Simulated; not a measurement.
```json
{"atom": "Si", "x (Å)": "-0.9701", "y (Å)": "-2.0527", "z (Å)": "-0.2650"}
{"atom": "C", "x (Å)": "0.9625", "y (Å)": "1.9459", "z (Å)": "0.3191"}
{"atom": "H", "x (Å)": "-0.2986", "y (Å)": "-3.1837", "z (Å)": "-0.9330"}
{"atom": "H", "x (Å)": "-2.2754", "y (Å)": "-2.4045", "z (Å)": "0.3254"}
{"atom": "Cl", "x (Å)": "-1.2414", "y (Å)": "-0.5566", "z (Å)": "-1.6173"}
{"atom": "H", "x (Å)": "0.9761", "y (Å)": "1.0274", "z (Å)": "0.9045"}
{"atom": "F", "x (Å)": "-0.0225", "y (Å)": "-1.5302", "z (Å)": "0.9002"}
{"atom": "H", "x (Å)": "1.5704", "y (Å)": "2.7049", "z (Å)": "0.8112"}
{"atom": "H", "x (Å)": "-0.0634", "y (Å)": "2.3024", "z (Å)": "0.2296"}
{"atom": "H", "x (Å)": "1.3623", "y (Å)": "1.7471", "z (Å)": "-0.6749"}
```

The product side of a reaction path; geometry: PBE0-D4/def2-TZVP.

These are results of RKS PBE0-D4/def2-TZVPP, not measurements.

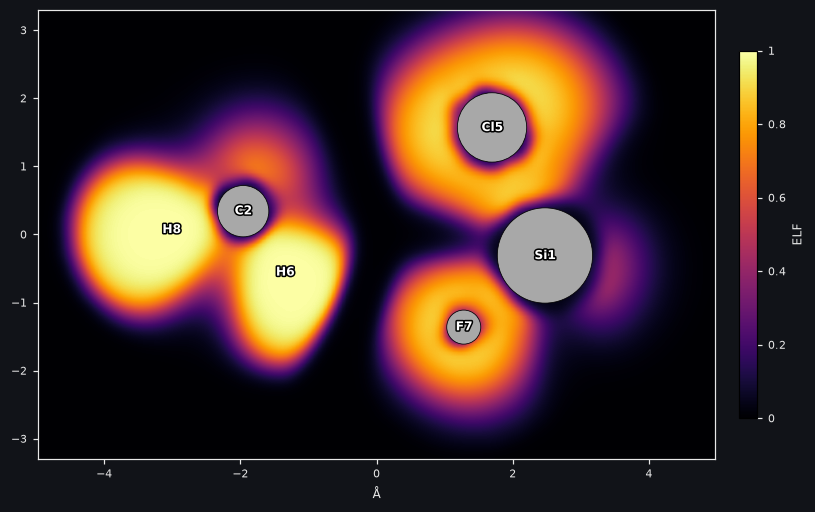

ClFH2Si···CH4. ELF on the plane of atoms Cl5, Si1 and F7. Grey discs cover the atomic cores.

### Describe what can be read from this map.

The plane passes through Si, C, Cl, H and F nuclei.
F7···H6 (2.75 Å): the ELF dips to about 0 between them: a non-bonded, intermolecular contact.
Si–F (1.59 Å): the ELF peaks at about 0.85 in the valence shell of F, 0.6 Å from its nucleus, and is about 0.55 at the midpoint.
Si–Cl (2.03 Å): the ELF peaks at about 0.85 between the atoms; a shared but strongly polarised pair.
C–H (1.09 Å): the ELF climbs to about 1 towards the hydrogen, as it does in any bond to H: a covalent bond by its length.
The ELF also peaks beside F7 and Cl5, away from the bonds: lone-pair regions.

The PBE0-D4/def2-TZVPP run behind this (10 atoms in its input) took 4.6 s (wall time) on 4 threads of AMD EPYC. Command: `dft run in.yaml --threads 4 --pin off --events-out ev --progress --plain --max-ram 9574MiB`. The host was shared with other jobs. The program was a development build.
